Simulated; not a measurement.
# ClHOZn: molecular dynamics, part 2 of 2

Aim: follow the molecule's vibrations and see whether its bonds hold. The start is relaxed first. Runs: 166 steps of 0.25 fs under a Nosé-Hoover thermostat, set from 3000 K to 6000 K by a schedule; 166 steps of 1 fs under a Langevin thermostat at 50 K; 166 steps of 0.5 fs under a Langevin thermostat at 400 K.

RKS PBE-D4/def2-SVP. Earlier steps stand in the parts before.

## 11. Run 3

166 steps of 0.5 fs under a Langevin thermostat at 400 K, from the relaxed start.

Contents of input.yaml:

```yaml
crystal:
  periodic: [false, false, false]
  atoms:
    - { symbol: Zn, position_ang: [-0.068899, -0.021318, -0.041689] }
    - { symbol: O, position_ang: [-0.010099, -0.003125, 1.736804] }
    - { symbol: H, position_ang: [-0.864291, -0.267412, 2.127042] }
    - { symbol: Cl, position_ang: [0.033789, 0.010454, -2.145057] }
basis:
  gaussian: { orbitals: def2-SVP }
hamiltonian:
  xc: pbe
  dispersion: d4
md:
  timestep: 0.5
  n_steps: 166
  ensemble: nvt_langevin
  temperature: 400.0
  initial_velocities: maxwell_boltzmann
  seed: 734447
  friction: 1.0
```

On the command line:

```
dft run input.yaml --threads 1 --pin off --max-ram 2048MiB --backend cpu --events-out ev --progress --plain --runs-dir out
```

Output (excerpt; [...] marks lines left out):

```text
Warning: RAYON_NUM_THREADS=1 ignored (pool sized by the plan → 1); use --threads N
[...]
Functional definition: PBE
[...]
754 factors; their error is unknown
[...]
mean field -62980.11459661 eV, -2314.4765219706 hartree, gradient 9.4e-6 eV, S^2 0.000000; 0 other end points of the search recorded, 0 dependent functions left out
[...]
reference -62980.11464032 eV, -2314.4765235767 hartree; 28, 28 occupied and 40, 40 virtual orbitals, 754 factors
md step     0: t =     0.00 fs  T =   300.0 K  F+E_penalty+E_count = -62980.17190343 eV  E_kin = 0.155112 eV  (28 SCF iters)
[...]
md step    21: t =    10.50 fs  T =   296.2 K  F+E_penalty+E_count = -62980.14589079 eV  E_kin = 0.153156 eV  (25 SCF iters, 3 dispersion substeps)
[...]
md step    42: t =    21.00 fs  T =   168.6 K  F+E_penalty+E_count = -62980.10254678 eV  E_kin = 0.087170 eV  (25 SCF iters, 3 dispersion substeps)
[...]
md step    63: t =    31.50 fs  T =   523.2 K  F+E_penalty+E_count = -62980.05812078 eV  E_kin = 0.270497 eV  (25 SCF iters, 3 dispersion substeps)
[...]
md step    83: t =    41.50 fs  T =   277.9 K  F+E_penalty+E_count = -62980.00011096 eV  E_kin = 0.143699 eV  (25 SCF iters, 3 dispersion substeps)
md step    84: t =    42.00 fs  T =   362.9 K  F+E_penalty+E_count = -62979.99612714 eV  E_kin = 0.187635 eV  (26 SCF iters, 3 dispersion substeps)
```

## 12. More of the same log: dynamics from the start

Output, continued (excerpt; [...] marks lines left out):

```text
md step    85: t =    42.50 fs  T =   386.0 K  F+E_penalty+E_count = -62979.99656729 eV  E_kin = 0.199586 eV  (25 SCF iters, 3 dispersion substeps)
[...]
md step   105: t =    52.50 fs  T =   271.7 K  F+E_penalty+E_count = -62979.87808360 eV  E_kin = 0.140490 eV  (23 SCF iters, 3 dispersion substeps)
[...]
md step   125: t =    62.50 fs  T =   701.8 K  F+E_penalty+E_count = -62980.01430350 eV  E_kin = 0.362884 eV  (25 SCF iters, 3 dispersion substeps)
[...]
md step   145: t =    72.50 fs  T =   528.9 K  F+E_penalty+E_count = -62979.95153493 eV  E_kin = 0.273482 eV  (25 SCF iters, 3 dispersion substeps)
[...]
md step   165: t =    82.50 fs  T =   295.7 K  F+E_penalty+E_count = -62980.10062825 eV  E_kin = 0.152911 eV  (27 SCF iters, 3 dispersion substeps)
[...]
md step   166: t =    83.00 fs  T =   483.0 K  F+E_penalty+E_count = -62980.10273664 eV  E_kin = 0.249716 eV  (27 SCF iters, 3 dispersion substeps)
Total energy: -62980.10278008 eV, -2314.4760877212 hartree
Atom 0 at    -0.094751    -0.059682    -0.012872 Å, force     0.315850     0.058450    -1.597366 eV/Å
Atom 1 at    -0.045610    -0.037215     1.746161 Å, force     0.317698    -0.047042     0.204205 eV/Å
Atom 2 at    -0.979754     0.021428     1.983760 Å, force    -0.554980     0.038023     0.565322 eV/Å
Atom 3 at     0.039387     0.000343    -2.176790 Å, force    -0.078568    -0.049431     0.827838 eV/Å
Dipole moment:    -0.328345    -0.012064     0.255890 e Å
```

It took 4.2 min on 1 thread of Arm Neoverse V1, shared host; peak memory 0.11 GiB.

## 13. What the atoms did

One step in 7; energies are changes from step 0:

```tsv
time (fs)	T (K)	potential energy change (meV/atom)
0.0	300	0.0
3.5	503	1.4
7.0	710	1.4
10.5	296	6.5
14.0	305	13.3
17.5	511	9.5
21.0	169	17.3
24.5	435	57.2
28.0	514	70.0
31.5	523	28.4
35.0	410	22.2
38.5	227	23.1
42.0	363	43.9
45.5	350	46.3
49.0	334	35.5
52.5	272	73.5
56.0	243	47.2
59.5	209	45.9
63.0	406	37.0
66.5	450	22.0
70.0	185	43.1
73.5	653	53.5
77.0	369	27.3
80.5	367	20.2
83.0	483	17.3
```

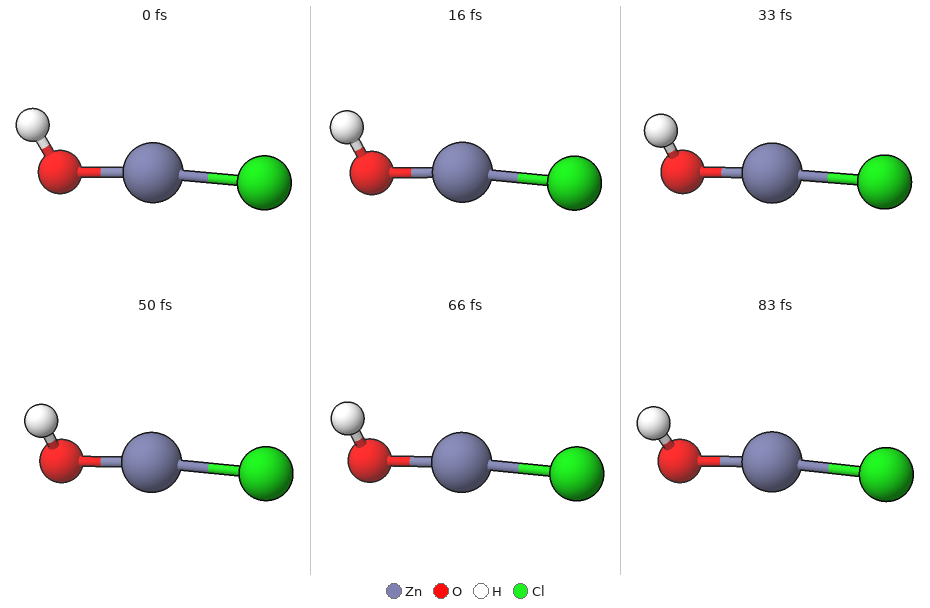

The system at six times, viewed from a chosen angle. Sticks join atoms within a bonding distance in each frame.

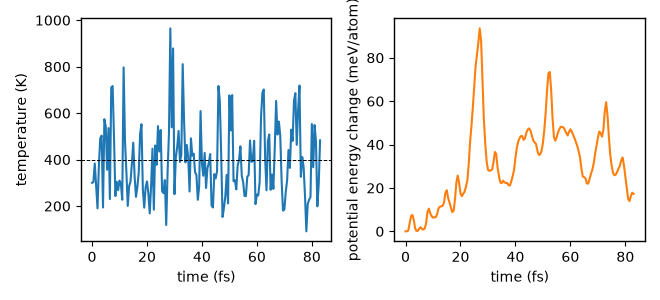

Traces against time; each panel has its own scale. The dashed line is the set temperature.

## 14. Frames from the trajectory

Extended XYZ, with forces in eV/Å:

```xyz
4
time_fs=10.5 T=296 dE=0.0260
Zn   -0.082   -0.038   -0.029    0.199    0.065   -1.012
O     0.006    0.006    1.726   -0.110   -0.032    0.428
H    -0.901   -0.168    2.039   -0.044   -0.006    0.313
Cl    0.033    0.004   -2.150   -0.045   -0.027    0.271
4
time_fs=21.0 T=169 dE=0.0694
Zn   -0.076   -0.041   -0.031    0.146    0.040   -1.501
O     0.025   -0.040    1.707   -1.626   -0.359    1.478
H    -0.908   -0.242    2.053    1.532    0.330   -0.344
Cl    0.039   -0.003   -2.160   -0.052   -0.010    0.367
4
time_fs=31.0 T=454 dE=0.1122
Zn   -0.068   -0.038   -0.023    0.376    0.050   -2.135
O     0.015   -0.055    1.702   -0.200   -0.029    1.138
H    -0.933   -0.168    1.903   -0.120   -0.024    0.673
Cl    0.022   -0.026   -2.150   -0.056    0.003    0.324
4
time_fs=41.5 T=278 dE=0.1718
Zn   -0.077   -0.050   -0.016    0.585    0.008   -2.153
O     0.021   -0.052    1.719    0.673   -0.016    0.635
H    -0.927   -0.038    1.853   -1.161    0.016    1.074
Cl    0.048   -0.034   -2.150   -0.097   -0.008    0.444
4
time_fs=52.0 T=311 dE=0.2915
Zn   -0.070   -0.047   -0.020    0.529    0.009   -2.361
O     0.013   -0.070    1.720   -3.146    0.167    1.169
H    -1.040   -0.010    1.839    2.720   -0.164    0.397
Cl    0.048   -0.016   -2.184   -0.103   -0.012    0.795
4
time_fs=62.0 T=688 dE=0.1644
Zn   -0.082   -0.046   -0.022    0.609    0.049   -1.813
O    -0.006   -0.072    1.737   -1.289   -0.072    0.322
H    -1.001   -0.130    1.835    0.789    0.032    0.750
Cl    0.052   -0.018   -2.181   -0.109   -0.009    0.741
4
time_fs=72.5 T=529 dE=0.2204
Zn   -0.082   -0.061   -0.025    0.420    0.059   -1.137
O    -0.032   -0.059    1.759   -3.099   -0.280    0.240
H    -1.078   -0.151    1.900    2.762    0.243    0.141
Cl    0.040   -0.026   -2.185   -0.082   -0.021    0.756
4
time_fs=83.0 T=483 dE=0.0692
Zn   -0.095   -0.060   -0.013    0.316    0.058   -1.597
O    -0.046   -0.037    1.746    0.318   -0.047    0.204
H    -0.980    0.021    1.984   -0.555    0.038    0.565
Cl    0.039    0.000   -2.177   -0.079   -0.049    0.828
```

Reading of run 3. Against a set 400 K the second half averages 390 K with a spread of 154 K. A friction of 1 per fs wipes out velocities within 1 fs: the temperature is held, but the motion is overdamped and says nothing of rates. No bond forms or breaks.

## 15. Results

The summary covers parts 1 to 2.

| quantity | value |
| --- | --- |
| relaxation of the start | 6 moves, 0.143 eV lower |
| run 1: length | 166 steps of 0.25 fs |
| run 1: temperature, first and last step | 3000 and 1401 K |
| run 1: temperature, second half | mean 1182 K, from 792 to 1528 K |
| run 1: potential energy, second half | +121 meV/atom from this run's first step |
| run 1: largest change of the conserved energy | 0.20 meV/atom |
| run 1: bonds formed or broken | 0 |
| run 2: length | 166 steps of 1 fs |
| run 2: temperature, first and last step | 38 and 78 K |
| run 2: temperature, second half | mean 74 K, from 33 to 109 K |
| run 2: potential energy, second half | +4 meV/atom from this run's first step |
| run 2: bonds formed or broken | 0 |
| run 3: length | 166 steps of 0.5 fs |
| run 3: temperature, first and last step | 300 and 483 K |
| run 3: temperature, second half | mean 390 K, from 91 to 719 K |
| run 3: potential energy, second half | +39 meV/atom from this run's first step |
| run 3: bonds formed or broken | 0 |

Mean temperatures of the second halves: 1182 K, 74 K, 390 K. No bond formed or broke in any run. Averages from a run of 83 fs with 4 atoms are rough. The nuclei move classically, without zero-point motion, which matters most for hydrogen.
